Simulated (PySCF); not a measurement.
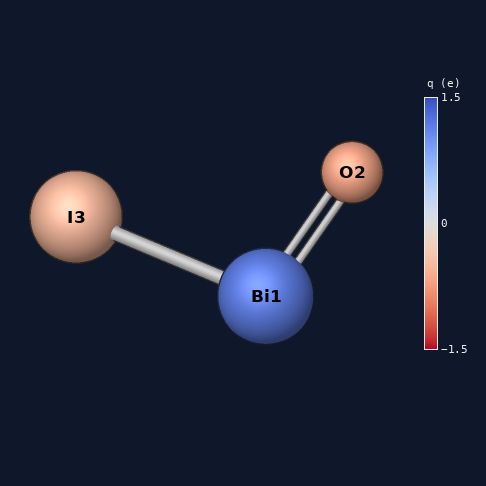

Atoms are coloured by their atomic polar tensor charges. The computed structure is the end point of a PBE0/def2-TZVP with core potentials optimisation. Level of theory: RKS-based PBE0, Bi def2-TZVP with ECP60, O def2-TZVP, I def2-TZVP with ECP28; scalar-relativistic core potentials; density fitting (PySCF 2.14.0).

Give the atomic polar tensor charges atom by atom.

| atom | value (e) |
| --- | --- |
| Bi1 | 1.13 |
| O2 | −0.64 |
| I3 | −0.49 |

Run time: the PySCF run behind this (3 atoms in its input) took 33 s on 4 threads (processor not recorded).
